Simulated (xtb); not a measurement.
**CH$_{3}$BNO$_{3}$ (charge −1): geometry relaxation (part 1 of 4)**

- system: CH$_{3}$BNO$_{3}$, charge −1
- method: GFN2-xTB, ALPB solvent water (xtb 6.7.1 later snapshot)

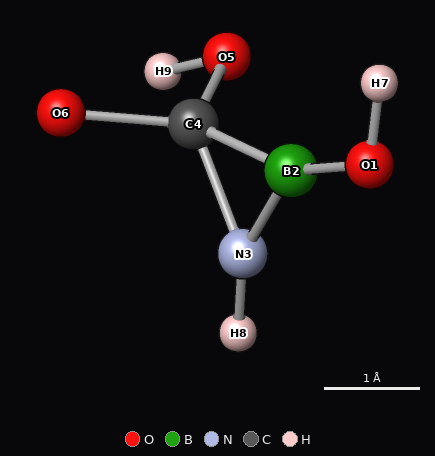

Fig. 1: The input geometry (ball-and-stick view, seen at a tilt; atoms are numbered from 1 in the order of the input).

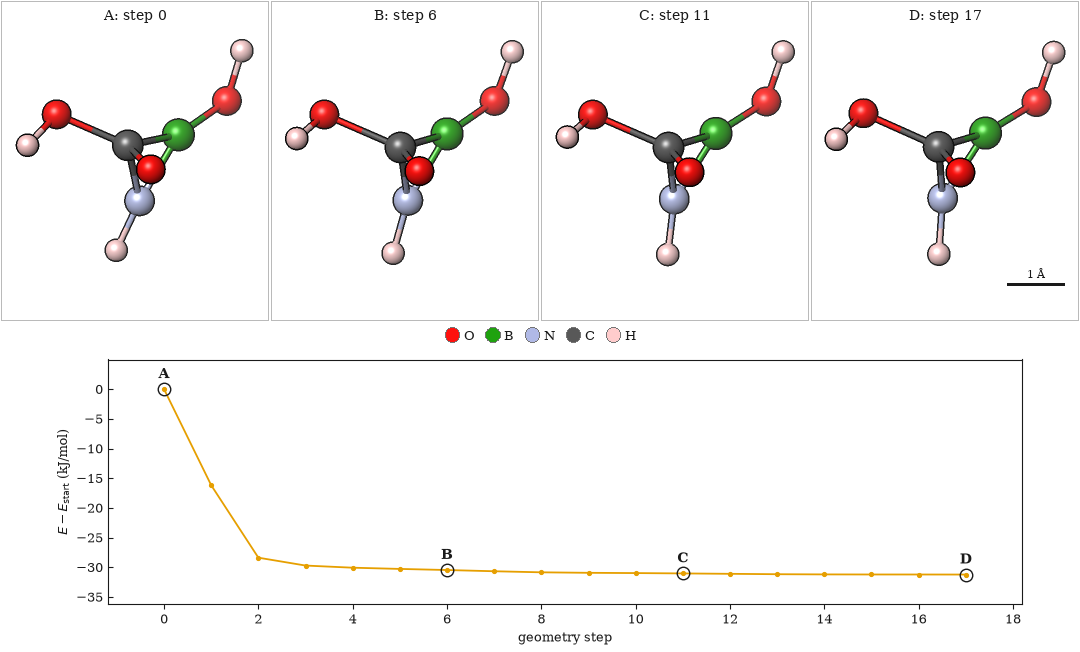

Fig. 2: Frames of the relaxation (ball-and-stick view, seen at a tilt) above the curves, on which the letters mark them (steps are counted from 0).

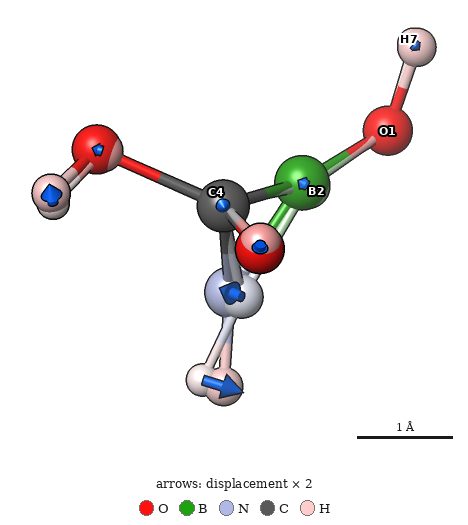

Fig. 3: Start (faint) and end (solid) with the displacements as blue arrows, magnified 2 times (ball-and-stick view, seen at a tilt). The two geometries are laid on each other by the best rigid fit. The largest move after the best rigid fit is that of H8, 0.23 Å. By element the largest moves are H 0.23 Å, N 0.17 Å, O 0.08 Å, C 0.07 Å, B 0.06 Å. Among the contacts that change: C4–O6 1.411 → 1.306 Å, C4–O5 1.379 → 1.459 Å, N3–C4 1.464 → 1.531 Å, O1–B2 1.335 → 1.359 Å. Among the angles that change: N3–C4–O5 117.1° → 108.0°, B2–N3–H8 157.0° → 149.0°, B2–C4–O5 123.1° → 116.7°. The energy falls by 31.2 kJ/mol in 17 geometry steps. (Atoms are counted from 1 in the order of the input.)

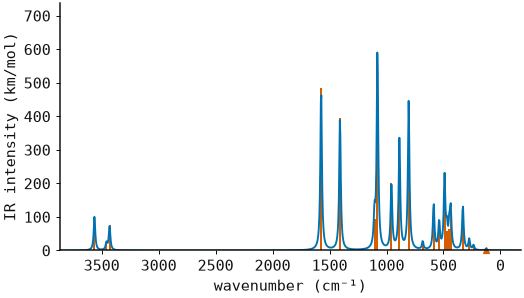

Fig. 4: Harmonic infrared spectrum, unscaled: sticks (degenerate modes added up, dark ones marked on the axis) with a Lorentzian envelope of 16 cm⁻¹ full width, scaled to the tallest stick. 21 modes from 126 to 3563 cm⁻¹, none imaginary. The strongest line is at 1080 cm⁻¹ (590 km/mol).

The input and output of the run follow.

**Input file (struc.tmol)**
```
$coord
      0.008711637435     -2.868698743488     -3.372140680350  o
      0.120545629490     -1.471548630507     -1.275036010807  b
      1.286279881249     -1.340439431981      1.029636176264  n
     -0.445465139358      0.757251052660      0.522131328234  c
     -2.599677332386      0.898054546206      1.981113280013  o
      0.697838063302      3.166047149198      0.504689156104  o
     -1.124046893450     -2.299305364877     -4.659837856192  h
      2.245674937460     -1.969812717787      2.534028246817  h
     -2.233297231344      1.925007311373      3.448731280181  h
$end
```

Run as:
```bash
xtb struc.tmol --alpb water --gfn 2 --ohess -c -1 -P 1 > struc.out
```

**What the program printed**
```
* xtb version 6.7.1
   ID    Z sym.   atoms
    1    8 o      1, 5, 6
    2    5 b      2
    3    7 n      3
    4    6 c      4
    5    1 h      7-9

           -------------------------------------------------
          |                Calculation Setup                |
           -------------------------------------------------

          program call               : xtb struc.tmol --alpb water --gfn 2 --ohess -c -1 -P 1
          coordinate file            : struc.tmol
          omp threads                :                     1

           -------------------------------------------------
          |                 G F N 2 - x T B                 |
           -------------------------------------------------

      * Hamiltonian:
        H0-scaling (s, p, d)           1.850000    2.230000    2.230000
        zeta-weighting                 0.500000
      * Dispersion:
        s8                             2.700000
        a1                             0.520000
        a2                             5.000000
        s9                             5.000000
      * Repulsion:
        kExp                           1.500000    1.000000
        rExp                           1.000000
      * Coulomb:
        alpha                          2.000000
        third order                    shell-resolved
        anisotropic                    true
        a3                             3.000000
        a5                             4.000000
        cn-shift                       1.200000
        cn-exp                         4.000000
        max-rad                        5.000000

      * Solvation model:               ALPB
        Solvent                        water
        Parameter file                 internal GFN2-xTB/ALPB
        Dielectric constant                8.0200E+01
        Reference state                gsolv [1 M gas/solution]
        Free energy shift                  1.0808E-03 Eh       6.7819E-01 kcal/mol
        Temperature                        2.9815E+02 K
        Density                            1.0000E+00 kg/L
        Solvent mass                       1.8000E+01 g/mol
        Interaction kernel             P16
        Born radius scaling (c1)           1.4744E+00
        Born radii integrator          GBOBC
        Born offset                        0.0000E+00 a0       0.0000E+00 AA
        H-bond correction              true
        Ion screening                  false
        Surface tension                    1.0000E-05 Eh       1.5569E+01 dyn/cm
        Grid points                               230 per atom

          ...................................................
          :                      SETUP                      :
          :.................................................:
          :  # basis functions                  27          :
          :  # atomic orbitals                  27          :
          :  # shells                           15          :
          :  # electrons                        34          :
          :  max. iterations                   250          :
          :  Hamiltonian                  GFN2-xTB          :
          :  restarted?                      false          :
          :  GBSA solvation                   true          :
          :  PC potential                    false          :
          :  electronic temp.          300.0000000     K    :
          :  accuracy                    1.0000000          :
          :  -> integral cutoff          0.2500000E+02      :
          :  -> integral neglect         0.1000000E-07      :
          :  -> SCF convergence          0.1000000E-05 Eh   :
          :  -> wf. convergence          0.1000000E-03 e    :
          :  Broyden damping             0.4000000          :
          :  net charge                         -1          :
          :  unpaired electrons                  0          :
          ...................................................

 iter      E             dE          RMSdq      gap      omega  full diag
   1    -20.2588100 -0.202588E+02  0.831E+00    7.38       0.0  T
   2    -20.4169611 -0.158151E+00  0.561E+00    4.28       1.0  T
   3    -20.4301117 -0.131506E-01  0.273E+00    5.13       1.0  T
   4    -20.4543206 -0.242088E-01  0.909E-01    3.87       1.0  T
   5    -20.4597618 -0.544127E-02  0.401E-01    4.50       1.0  T
   6    -20.4605083 -0.746431E-03  0.122E-01    4.39       1.0  T
   7    -20.4605111 -0.281570E-05  0.562E-02    4.38       1.0  T
   8    -20.4605239 -0.128422E-04  0.255E-02    4.42       1.3  T
   9    -20.4605295 -0.560254E-05  0.640E-03    4.40       5.2  T
  10    -20.4605296 -0.934317E-07  0.199E-03    4.40      16.8  T
  11    -20.4605296 -0.345184E-07  0.386E-04    4.40      86.3  T
  12    -20.4605296 -0.971703E-10  0.258E-04    4.40     129.4  T

   *** convergence criteria satisfied after 12 iterations ***

         #    Occupation            Energy/Eh            Energy/eV
      -------------------------------------------------------------
         1        2.0000           -0.6709395             -18.2572
       ...           ...                  ...                  ...
        11        2.0000           -0.4575938             -12.4518
        12        2.0000           -0.4306426             -11.7184
        13        2.0000           -0.3832063             -10.4276
        14        2.0000           -0.3696247             -10.0580
        15        2.0000           -0.3470723              -9.4443
        16        2.0000           -0.2928024              -7.9676
        17        2.0000           -0.2742383              -7.4624 (HOMO)
        18                         -0.1124721              -3.0605 (LUMO)
        19                          0.0369075               1.0043
        20                          0.0563259               1.5327
        21                          0.1135302               3.0893
        22                          0.1651252               4.4933
       ...                                ...                  ...
        27                          0.9550392              25.9879
      -------------------------------------------------------------
                  HL-Gap            0.1617662 Eh            4.4019 eV
             Fermi-level           -0.1933552 Eh           -5.2615 eV

 SCC (total)                   0 d,  0 h,  0 min,  0.003 sec
 SCC setup                      ...        0 min,  0.000 sec (  4.689%)
 Dispersion                     ...        0 min,  0.000 sec (  0.958%)
 classical contributions        ...        0 min,  0.000 sec (  0.149%)
 integral evaluation            ...        0 min,  0.000 sec ( 11.928%)
 iterations                     ...        0 min,  0.002 sec ( 56.392%)
 molecular gradient             ...        0 min,  0.001 sec ( 24.570%)
 printout                       ...        0 min,  0.000 sec (  1.080%)

         :::::::::::::::::::::::::::::::::::::::::::::::::::::
         ::                     SUMMARY                     ::
         :::::::::::::::::::::::::::::::::::::::::::::::::::::
         :: total energy             -20.322877710182 Eh    ::
         :: w/o Gsasa/hb/shift       -20.310710676460 Eh    ::
         :: gradient norm              0.098629032717 Eh/a0 ::
         :: HOMO-LUMO gap              4.401881387622 eV    ::
         ::.................................................::
         :: SCC energy               -20.460526688911 Eh    ::
         :: -> isotropic ES            0.363967284235 Eh    ::
         :: -> anisotropic ES         -0.009654662969 Eh    ::
         :: -> anisotropic XC         -0.003501801399 Eh    ::
         :: -> dispersion             -0.004764826654 Eh    ::
         :: -> Gsolv                  -0.137795170906 Eh    ::
         ::    -> Gelec               -0.125628137184 Eh    ::
         ::    -> Gsasa                0.003616542126 Eh    ::
         ::    -> Ghb                 -0.016864335546 Eh    ::
         ::    -> Gshift               0.001080759698 Eh    ::
         :: repulsion energy           0.137648978728 Eh    ::
         :: add. restraining           0.000000000000 Eh    ::
         :: total charge              -1.000000000000 e     ::
         :::::::::::::::::::::::::::::::::::::::::::::::::::::

      -----------------------------------------------------------
     |                   =====================                   |
     |                        A N C O P T                        |
     |                   =====================                   |
     |               Approximate Normal Coordinate               |
     |                Rational Function Optimizer                |
      -----------------------------------------------------------

          ...................................................
          :                      SETUP                      :
          :.................................................:
          :   optimization level            normal          :
          :   max. optcycles                   200          :
          :   ANC micro-cycles                  20          :
          :   degrees of freedom                21          :
          :.................................................:
          :   RF solver                   davidson          :
          :   write xtbopt.log                true          :
          :   linear?                        false          :
          :   energy convergence         0.5000000E-05 Eh   :
          :   grad. convergence          0.1000000E-02 Eh/α :
          :   maximum RF displ.          1.0000000          :
          :   Hlow (freq-cutoff)         0.1000000E-01      :
          :   Hmax (freq-cutoff)         5.0000000          :
          :   S6 in model hess.         20.0000000          :
          ...................................................

generating ANC from exact Hessian ...
Using Lindh-Hessian (1995)
 Shifting diagonal of input Hessian by    0.0000000000000000
 Lowest  eigenvalues of input Hessian
    0.000000    0.000000    0.000000    0.000000    0.000000    0.000000
    0.014002    0.020599    0.022872    0.036579    0.051697    0.074758
    0.112466    0.166149    0.175231    0.215302    0.256694    0.447894
 Highest eigenvalues
    1.247719    1.350606    1.531548    1.639420    1.714151    2.332957

........................................................................
.............................. CYCLE    1 ..............................
........................................................................

 iter      E             dE          RMSdq      gap      omega  full diag
   1    -20.4605296 -0.204605E+02  0.195E-04    4.40       0.0  T
   2    -20.4605296 -0.305143E-09  0.119E-04    4.40     279.1  T
   3    -20.4605296 -0.162810E-09  0.150E-05    4.40    2219.7  T
     SCC iter.                  ...        0 min,  0.001 sec
     gradient                   ...        0 min,  0.001 sec
 * total energy  :   -20.3228777 Eh     change       -0.8336123E-09 Eh
   gradient norm :     0.0986268 Eh/α   predicted     0.0000000E+00 (-100.00%)
   displ. norm   :     0.1368552 α      lambda       -0.7591445E-02
   maximum displ.:     0.0575998 α      in ANC's #6, #18, #2, ...

........................................................................
.............................. CYCLE    2 ..............................
........................................................................
```

Timing: the xtb run behind this (9 atoms in its input) took 0.18 s (wall time) on one thread of Arm Neoverse V2. The host was shared with other jobs.
